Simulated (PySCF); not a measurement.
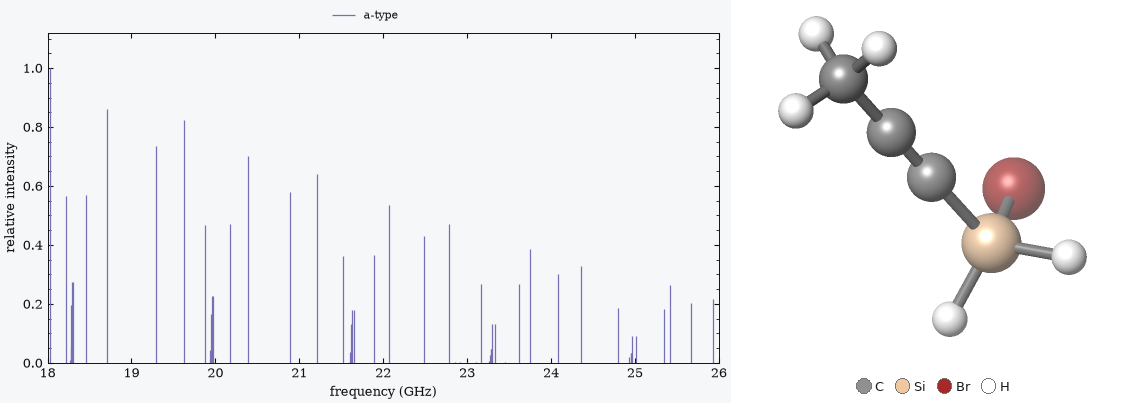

C₃H₅BrSi, SMILES CC#C[SiH2]Br. Simulated rotational absorption lines between 18 and 26 GHz at 2 K: rigid rotor with the equilibrium constants and dipole of one optimised conformer (PBE0-D3(BJ)/def2-SVP, PySCF 2.14.0), commonest isotopes; no centrifugal distortion, hyperfine structure, internal rotation or nuclear-spin weights; lines within 1 MHz of each other are summed. Lines of different type are drawn apart.

Question: What are the rotational constants, and what kind of rotor is it?

Answer: Rotational constants A, B, C = 6.528, 0.8765, 0.7838 GHz; Ray's κ = −0.97, a near-prolate asymmetric top.

Question: Assign the strongest lines, as J(Ka,Kc).

Answer:
```csv
GHz,upper,lower,type,relative intensity
18.03,"11(0,11)","10(0,10)",a,1.00
18.71,"11(1,10)","10(1,9)",a,0.86
19.62,"12(0,12)","11(0,11)",a,0.82
19.30,"12(1,12)","11(1,11)",a,0.74
```

Note: coarse grid, loose stop and no frequency check, small forces are noise and the end may be a saddle.

The PBE0-D3(BJ)/def2-SVP geometry optimisation behind this (10 atoms in its input) needed 42 s of wall time on one thread of Arm Neoverse V1, with a peak memory of 0.48 GiB. The host was shared with other jobs.
